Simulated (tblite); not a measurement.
# NH (charge +1): geometry relaxation

System: NH, charge +1, multiplicity 2.
Method: GFN2-xTB geometry optimisation, gas phase (tblite 0.8.0).

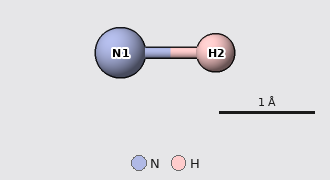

Fig. 1: The structure as given in the input (ball-and-stick view, seen on its broad side; atoms are numbered from 1 in the order of the input). Bond lengths as drawn: H–N 1.01 Å.

## The input
```
{"job": {"kind": "relax", "xc": "GFN2-xTB", "basis": "xTB"}, "charge": 1, "multiplicity": 2}
N     -0.681200     0.268500    -0.168800
H     -1.327500    -0.244800     0.409100
```

The first line tells a small driver script what to run in tblite; the rest is the geometry in Å.

Run on 1 CPU thread, shared host.

Command:
```bash
OMP_NUM_THREADS=1 python <driver script> task.json out
```

## Log
```
step      E/eV     max force
  0     -68.74726    2.514
  1     -68.84035    0.282
  2     -68.84199    0.079
  3     -68.84214    0.004
```

## Trajectory as extended XYZ (Å, eV, eV/Å), 4 frames, from step=0 to step=3
```
2
Properties=species:S:1:pos:R:3:forces:R:3 step=0 energy=-68.74726
N    -0.6812    0.2685   -0.1688    1.6130   1.2810  -1.4420
H    -1.3275   -0.2448    0.4091   -1.6130  -1.2810   1.4420
2
Properties=species:S:1:pos:R:3:forces:R:3 step=1 energy=-68.84035
N    -0.6582    0.2868   -0.1894    0.1810   0.1440  -0.1620
H    -1.3505   -0.2631    0.4297   -0.1810  -0.1440   0.1620
2
Properties=species:S:1:pos:R:3:forces:R:3 step=2 energy=-68.84199
N    -0.6553    0.2891   -0.1920    0.0510   0.0400  -0.0460
H    -1.3535   -0.2654    0.4324   -0.0510  -0.0400   0.0460
2
Properties=species:S:1:pos:R:3:forces:R:3 step=3 energy=-68.84214
N    -0.6541    0.2900   -0.1930    0.0030   0.0020  -0.0020
H    -1.3546   -0.2663    0.4334   -0.0030  -0.0020   0.0020
```

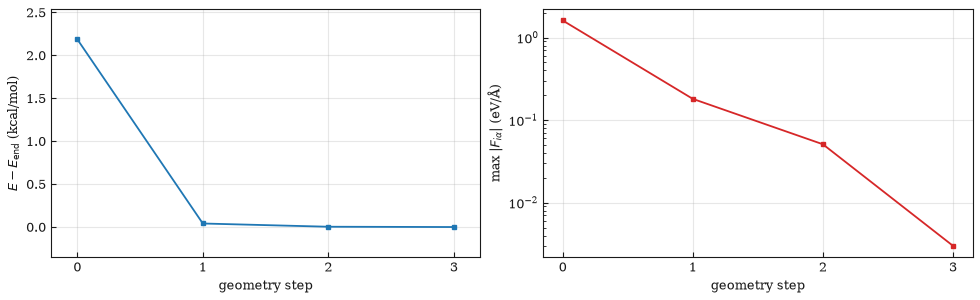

Fig. 2: Progress of the relaxation, step by step (steps are counted from 0).

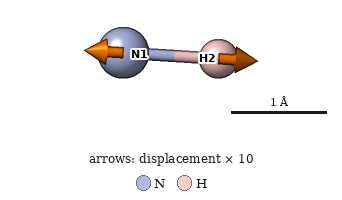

Fig. 3: The starting structure with the displacements as orange arrows, magnified 10 times (ball-and-stick view, seen at a tilt). The two geometries are laid on each other by the best rigid fit. The largest moves after the best rigid fit, 0.042 Å, are those of N1 and H2. By element the largest moves are H 0.042 Å, N 0.042 Å. Distances before and after: N1–H2 1.008 → 1.092 Å. After 3 geometry steps the energy has fallen by 2.19 kcal/mol. The largest force component goes from 1.6 to 0.003 eV/Å. (Atoms are counted from 1 in the order of the input.)

## Key numbers

| quantity | value |
| --- | --- |
| outcome | converged |
| total energy | −68.8421 eV |
| peak memory | 0.35 GiB |

The GFN2-xTB geometry optimisation behind this (2 atoms in its input) took 0.01 s on one thread of Intel Xeon at 2.8 GHz. The machine was shared, so the time is rough.
